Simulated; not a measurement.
# Work function of four layers of CdO(111)

A slab of four layers of CdO(111) between vacuum on both sides (PBE, 12 × 12 k-points in the plane). The curve is the electrostatic potential energy of an electron, averaged over planes parallel to the surface; zero is the Fermi level.

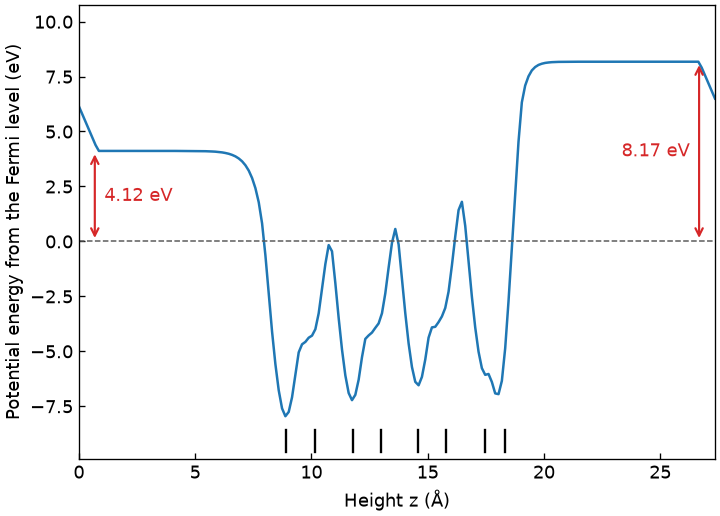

Away from the slab the potential is flat, and its height above the Fermi level is the work function: 8.17 eV on the upper face and 4.12 eV on the lower one. The difference of 4.05 eV is the step that the slab's dipole makes between its two sides. The kink at the cell's edge is the counter-step of the dipole correction. The ticks at the foot mark the eight atomic layers, 9.4 Å from the first to the last. Near the atoms the curve depends on how their cores are smoothed; only its flat parts count here.

Values given without a source come from calculations.

Measured cost: 10 s on 8 threads of Arm Neoverse N1, shared host (SCF and DOS, PBE, CdO, 8 atoms, k-mesh 12×12×1, cutoff 420 eV).
